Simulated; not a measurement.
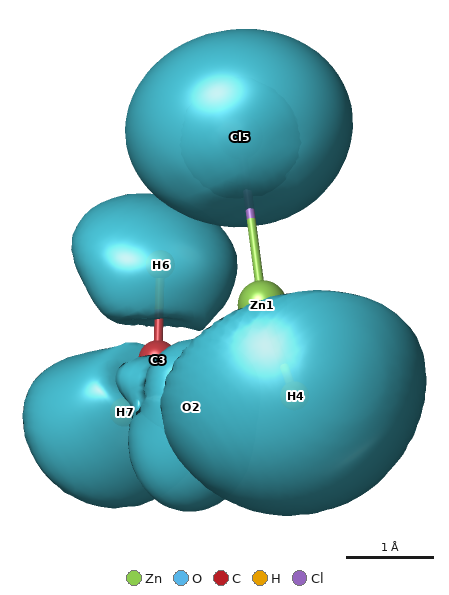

*CH₃ClOZn. Isosurface of the electron localisation function at 0.75 (cyan), seen at an oblique angle. Core shells and regions of very low density are left out.*

The product side of a reaction path; geometry: PBE0-D4/def2-TZVP.

The calculation used RKS PBE0-D4/def2-TZVPP.

```tsv
atom	x (Å)	y (Å)	z (Å)
Zn	-0.0405	1.7078	0.1762
O	0.5500	-0.3021	-0.7383
C	0.1538	-1.3536	-0.2982
H	0.6679	2.7754	-0.6669
Cl	-1.2764	0.8615	1.7240
H	-0.5180	-1.3891	0.5737
H	0.4631	-2.3001	-0.7704
```

What do the ELF domains correspond to?

The ELF exceeds this value in three regions around hydrogen nuclei, one region on O in which the atom's valence shell and bonds are merged and one region wrapped around Cl (its valence shell). Along the contacts the grid gives the following. C–O (1.21 Å): the ELF peaks at about 0.85 between the atoms: a short, multiple covalent bond. Zn–Cl (2.15 Å): the ELF peaks at about 0.85 in the valence shell of Cl, 0.8 Å from its nucleus, and is about 0.45 at the midpoint.

The PBE0-D4/def2-TZVPP run behind this (7 atoms in its input) took 1.9 s of wall time on 4 threads of Arm Neoverse V2. Command: `dft run in.yaml --threads 4 --pin off --events-out ev --progress --plain --max-ram 9574MiB`. The host was shared with other jobs. The program was a development build.
